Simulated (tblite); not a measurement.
**Geometry relaxation, with input and output: C₃F₆ (part 1 of 2)**

System: C₃F₆ (hexafluoropropylene), SMILES FC(F)=C(F)C(F)(F)F.
Method: GFN2-xTB geometry optimisation, gas phase (tblite 0.8.0).

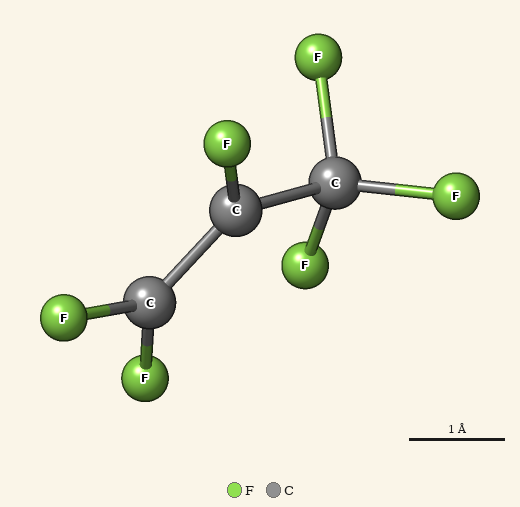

The starting structure (ball-and-stick view, seen at a tilt).

**Input file**
```
{"job": {"kind": "relax", "xc": "GFN2-xTB", "basis": "xTB"}, "charge": 0, "multiplicity": 1}
F      2.420700    -0.339100     0.745200
C      1.300500     0.271500     0.219400
F      1.367400     1.517100    -0.247700
C      0.174600    -0.453900     0.232700
F      0.297000    -1.718800     0.791900
C     -1.116300     0.068200    -0.287400
F     -2.118200     0.137600     0.615900
F     -0.778700     1.320200    -0.814700
F     -1.519800    -0.790700    -1.305800
```

The first line tells a small driver script what to run in tblite; the rest is the geometry in Å.

Run on 1 CPU thread, shared host.

Command:
```bash
OMP_NUM_THREADS=1 python <driver script> task.json out
```

**What the program printed**
```
step      E/eV     max force
  0    -945.44967    2.715
  1    -945.79674    1.807
  2    -945.96251    1.163
  3    -946.01417    0.889
  4    -946.05255    0.732
  5    -946.07479    0.618
  6    -946.09325    0.304
  7    -946.09831    0.269
  8    -946.10636    0.285
  9    -946.11139    0.249
 10    -946.11437    0.144
 11    -946.11590    0.122
 12    -946.11739    0.134
 13    -946.11862    0.132
 14    -946.11928    0.066
 15    -946.11959    0.053
 16    -946.11984    0.054
 17    -946.12009    0.049
 18    -946.12034    0.057
 19    -946.12059    0.057
 20    -946.12086    0.055
 21    -946.12110    0.055
 22    -946.12121    0.030
 23    -946.12125    0.016
 24    -946.12126    0.015
 25    -946.12128    0.013
 26    -946.12129    0.010
```

**Trajectory as extended XYZ (Å, eV, eV/Å), 27 frames, from step=0 to step=26**
```
9
Properties=species:S:1:pos:R:3:forces:R:3 step=0 energy=-945.44967
F     2.4207   -0.3391    0.7452   -1.3570   1.7850  -1.1060
C     1.3005    0.2715    0.2194    0.9160  -0.5430   0.5500
F     1.3674    1.5171   -0.2477    1.2250  -1.3640   0.8250
C     0.1746   -0.4539    0.2327    1.1240  -1.1750   1.3070
F     0.2970   -1.7188    0.7919   -0.6860   1.5270  -0.8390
C    -1.1163    0.0682   -0.2874   -0.1940  -0.2720  -1.0600
F    -2.1182    0.1376    0.6159    0.9530   0.3000  -1.1440
F    -0.7787    1.3202   -0.8147   -1.9860  -1.7940   0.4580
F    -1.5198   -0.7907   -1.3058    0.0050   1.5370   1.0090
9
Properties=species:S:1:pos:R:3:forces:R:3 step=1 energy=-945.79674
F     2.4013   -0.3136    0.7294    0.0490   1.0770  -0.4550
C     1.3136    0.2637    0.2273   -0.3360  -0.5710   0.2420
F     1.3849    1.4976   -0.2359    0.9990  -0.7260   0.5180
C     0.1906   -0.4706    0.2514    0.3280   0.4990   0.2670
F     0.2872   -1.6969    0.7799   -0.5030   0.1010  -0.1890
C    -1.1191    0.0643   -0.3025    0.6880  -0.4620  -0.2120
F    -2.1046    0.1418    0.5996    0.4420   0.2620  -0.6190
F    -0.8071    1.2945   -0.8081   -1.4680  -1.0420   0.1590
F    -1.5197   -0.7688   -1.2914   -0.1980   0.8620   0.2890
9
Properties=species:S:1:pos:R:3:forces:R:3 step=2 energy=-945.96251
F     2.3955   -0.2785    0.7127    1.1190   0.2740   0.1560
C     1.3101    0.2472    0.2360    0.1460   0.5200  -0.1010
F     1.4153    1.4730   -0.2192    0.5790  -0.1710   0.1960
C     0.2043   -0.4646    0.2645   -1.0820   0.0960  -0.1400
F     0.2716   -1.6867    0.7711   -0.3700  -0.5610   0.1360
C    -1.1035    0.0518   -0.3131    0.5450  -0.3240   0.5820
F    -2.0891    0.1497    0.5788    0.0330   0.0790   0.0330
F    -0.8527    1.2602   -0.8020   -0.6370   0.2370  -0.3160
F    -1.5245   -0.7401   -1.2792   -0.3320  -0.1490  -0.5460
9
Properties=species:S:1:pos:R:3:forces:R:3 step=3 energy=-946.01417
F     2.4088   -0.2656    0.7104    0.8570   0.1930   0.1340
C     1.3136    0.2514    0.2368   -0.3890  -0.3550   0.1110
F     1.4309    1.4642   -0.2121    0.4540   0.3170  -0.0220
C     0.1923   -0.4646    0.2669    0.1770   0.3290  -0.0070
F     0.2623   -1.6906    0.7702   -0.3590  -0.4720   0.1150
C    -1.0934    0.0445   -0.3080   -0.0940  -0.1030   0.1930
F    -2.0844    0.1526    0.5739   -0.0790  -0.0130   0.2130
F    -0.8729    1.2551   -0.8049   -0.3420   0.3270  -0.2990
F    -1.5301   -0.7351   -1.2836   -0.2260  -0.2220  -0.4370
9
Properties=species:S:1:pos:R:3:forces:R:3 step=4 energy=-946.05255
F     2.4336   -0.2493    0.7096    0.1530   0.2050  -0.0280
C     1.3098    0.2461    0.2408    0.6520   0.0000   0.1960
F     1.4537    1.4621   -0.2061    0.1630   0.0890   0.0050
C     0.1897   -0.4601    0.2710    0.1750  -0.3510   0.1590
F     0.2470   -1.7003    0.7703   -0.3230  -0.0470  -0.0280
C    -1.0888    0.0368   -0.3023   -0.5900   0.2360  -0.3630
F    -2.0810    0.1550    0.5729   -0.1110  -0.1370   0.3030
F    -0.8980    1.2552   -0.8124   -0.1060   0.1500  -0.1690
F    -1.5389   -0.7334   -1.2941   -0.0130  -0.1450  -0.0750
9
Properties=species:S:1:pos:R:3:forces:R:3 step=5 energy=-946.07479
F     2.4490   -0.2373    0.7086    0.1050   0.0830   0.0200
C     1.3184    0.2440    0.2457    0.3200  -0.0890   0.1360
F     1.4682    1.4616   -0.2026    0.0240   0.0170   0.0050
C     0.1898   -0.4626    0.2751    0.3790  -0.1020   0.0370
F     0.2340   -1.7065    0.7702   -0.2780   0.0560  -0.0510
C    -1.0945    0.0362   -0.3051   -0.4400   0.2490  -0.3550
F    -2.0810    0.1541    0.5770   -0.1050  -0.1740   0.2440
F    -0.9131    1.2569   -0.8188   -0.0340   0.0590  -0.1040
F    -1.5437   -0.7345   -1.3005    0.0290  -0.0970   0.0680
9
Properties=species:S:1:pos:R:3:forces:R:3 step=6 energy=-946.09325
F     2.4706   -0.2235    0.7091    0.0350  -0.0380   0.0660
C     1.3310    0.2406    0.2528    0.1290  -0.0990   0.0700
F     1.4843    1.4603   -0.1982   -0.1110  -0.0500   0.0040
C     0.1962   -0.4642    0.2783    0.1540   0.0770  -0.1530
F     0.2139   -1.7128    0.7692   -0.1950   0.2140  -0.0930
C    -1.1062    0.0399   -0.3132   -0.0210   0.1070  -0.0750
F    -2.0830    0.1495    0.5858   -0.0030  -0.1790   0.0580
F    -0.9309    1.2599   -0.8280   -0.0240   0.0060  -0.0530
F    -1.5487   -0.7376   -1.3061    0.0360  -0.0360   0.1760
9
Properties=species:S:1:pos:R:3:forces:R:3 step=7 energy=-946.09831
F     2.4775   -0.2205    0.7105    0.0520  -0.0760   0.0870
C     1.3369    0.2384    0.2558    0.0280  -0.0490   0.0180
F     1.4869    1.4592   -0.1970   -0.1140  -0.0680   0.0090
C     0.1995   -0.4633    0.2763    0.0610   0.1280  -0.1810
F     0.2051   -1.7113    0.7675   -0.1650   0.1950  -0.0840
C    -1.1093    0.0425   -0.3161    0.1070   0.0460   0.0390
F    -2.0836    0.1453    0.5893    0.0540  -0.1530  -0.0080
F    -0.9362    1.2612   -0.8316   -0.0470   0.0080  -0.0390
F    -1.5496   -0.7393   -1.3051    0.0240  -0.0310   0.1590
9
Properties=species:S:1:pos:R:3:forces:R:3 step=8 energy=-946.10636
F     2.4902   -0.2174    0.7149    0.0300  -0.1070   0.0950
C     1.3476    0.2341    0.2611   -0.0660   0.0300  -0.0480
F     1.4887    1.4559   -0.1947   -0.0710  -0.0390   0.0020
C     0.2059   -0.4594    0.2690   -0.0840   0.1390  -0.1560
F     0.1866   -1.7042    0.7627   -0.1090   0.1090  -0.0540
C    -1.1119    0.0476   -0.3196    0.2380  -0.0380   0.1520
F    -2.0829    0.1347    0.5945    0.1380  -0.0820  -0.0700
F    -0.9464    1.2637   -0.8385   -0.0870   0.0250  -0.0120
F    -1.5506   -0.7430   -1.2998    0.0110  -0.0370   0.0920
9
Properties=species:S:1:pos:R:3:forces:R:3 step=9 energy=-946.11139
F     2.4981   -0.2173    0.7195   -0.0230  -0.0980   0.0750
C     1.3547    0.2313    0.2641   -0.0820   0.0670  -0.0710
F     1.4880    1.4530   -0.1933   -0.0090   0.0100  -0.0090
C     0.2096   -0.4547    0.2613   -0.1110   0.0890  -0.0760
F     0.1718   -1.6963    0.7580   -0.0680   0.0200  -0.0250
C    -1.1101    0.0510   -0.3200    0.2110  -0.0540   0.1200
F    -2.0797    0.1256    0.5970    0.1660  -0.0210  -0.0500
F    -0.9546    1.2657   -0.8433   -0.1020   0.0320   0.0090
F    -1.5507   -0.7462   -1.2937    0.0190  -0.0460   0.0270
9
Properties=species:S:1:pos:R:3:forces:R:3 step=10 energy=-946.11437
F     2.5008   -0.2194    0.7235   -0.0790  -0.0650   0.0430
C     1.3578    0.2303    0.2648   -0.0480   0.0630  -0.0580
F     1.4868    1.4516   -0.1929    0.0440   0.0520  -0.0190
C     0.2110   -0.4507    0.2554   -0.0550   0.0190   0.0070
F     0.1617   -1.6901    0.7544   -0.0410  -0.0380  -0.0050
C    -1.1058    0.0525   -0.3191    0.0900  -0.0270   0.0160
F    -2.0746    0.1195    0.5976    0.1420   0.0160   0.0180
F    -0.9608    1.2672   -0.8456   -0.0890   0.0310   0.0170
F    -1.5499   -0.7488   -1.2886    0.0370  -0.0510  -0.0190
9
Properties=species:S:1:pos:R:3:forces:R:3 step=11 energy=-946.11590
F     2.4995   -0.2219    0.7260   -0.1020  -0.0340   0.0220
C     1.3581    0.2310    0.2640   -0.0130   0.0400  -0.0330
F     1.4866    1.4520   -0.1932    0.0650   0.0580  -0.0200
C     0.2109   -0.4486    0.2530    0.0060  -0.0220   0.0420
F     0.1570   -1.6877    0.7526   -0.0240  -0.0440  -0.0020
C    -1.1021    0.0528   -0.3186   -0.0130   0.0010  -0.0580
F    -2.0696    0.1172    0.5981    0.0990   0.0220   0.0680
F    -0.9648    1.2682   -0.8460   -0.0670   0.0240   0.0120
F    -1.5485   -0.7508   -1.2864    0.0490  -0.0450  -0.0330
9
Properties=species:S:1:pos:R:3:forces:R:3 step=12 energy=-946.11739
F     2.4963   -0.2248    0.7287   -0.0980  -0.0040   0.0080
C     1.3578    0.2324    0.2625    0.0150   0.0070  -0.0020
F     1.4880    1.4535   -0.1938    0.0700   0.0400  -0.0160
C     0.2108   -0.4470    0.2516    0.0500  -0.0430   0.0460
F     0.1523   -1.6866    0.7510   -0.0010  -0.0210  -0.0060
C    -1.0989    0.0528   -0.3191   -0.0920   0.0220  -0.0950
F    -2.0629    0.1156    0.5999    0.0430   0.0160   0.1000
F    -0.9700    1.2695   -0.8461   -0.0370   0.0090  -0.0010
F    -1.5463   -0.7534   -1.2851    0.0510  -0.0260  -0.0330
9
Properties=species:S:1:pos:R:3:forces:R:3 step=13 energy=-946.11862
F     2.4927   -0.2272    0.7316   -0.0650   0.0130   0.0070
C     1.3577    0.2339    0.2611    0.0190  -0.0160   0.0180
F     1.4912    1.4554   -0.1945    0.0590   0.0050  -0.0080
C     0.2112   -0.4460    0.2509    0.0480  -0.0310   0.0140
F     0.1474   -1.6862    0.7494    0.0250   0.0120  -0.0120
C    -1.0973    0.0531   -0.3209   -0.1070   0.0240  -0.0730
F    -2.0559    0.1144    0.6036   -0.0050   0.0040   0.0930
F    -0.9761    1.2711   -0.8465   -0.0130  -0.0080  -0.0160
F    -1.5437   -0.7565   -1.2849    0.0370  -0.0020  -0.0240
9
Properties=species:S:1:pos:R:3:forces:R:3 step=14 energy=-946.11928
F     2.4905   -0.2281    0.7336   -0.0240   0.0080   0.0180
C     1.3580    0.2346    0.2606    0.0040  -0.0160   0.0180
F     1.4946    1.4564   -0.1948    0.0420  -0.0210  -0.0030
C     0.2118   -0.4456    0.2505    0.0130  -0.0010  -0.0240
F     0.1443   -1.6860    0.7483    0.0420   0.0300  -0.0140
C    -1.0979    0.0535   -0.3229   -0.0630   0.0100  -0.0160
F    -2.0518    0.1136    0.6074   -0.0210  -0.0060   0.0550
F    -0.9807    1.2720   -0.8475   -0.0050  -0.0170  -0.0220
F    -1.5417   -0.7584   -1.2855    0.0140   0.0130  -0.0140
9
Properties=species:S:1:pos:R:3:forces:R:3 step=15 energy=-946.11959
F     2.4897   -0.2282    0.7349   -0.0010  -0.0040   0.0280
C     1.3583    0.2347    0.2608   -0.0080  -0.0050   0.0100
F     1.4971    1.4563   -0.1949    0.0300  -0.0260  -0.0030
C     0.2121   -0.4453    0.2497   -0.0140   0.0200  -0.0400
F     0.1435   -1.6855    0.7476    0.0440   0.0270  -0.0120
C    -1.0992    0.0538   -0.3239   -0.0170  -0.0020   0.0220
F    -2.0504    0.1130    0.6100   -0.0190  -0.0100   0.0200
F    -0.9831    1.2721   -0.8485   -0.0080  -0.0160  -0.0190
F    -1.5408   -0.7590   -1.2861   -0.0070   0.0160  -0.0060
```

Run time: the GFN2-xTB geometry optimisation behind this (9 atoms in its input) took 0.13 s of wall time on one thread of Arm Neoverse V1. The machine was shared with other jobs.
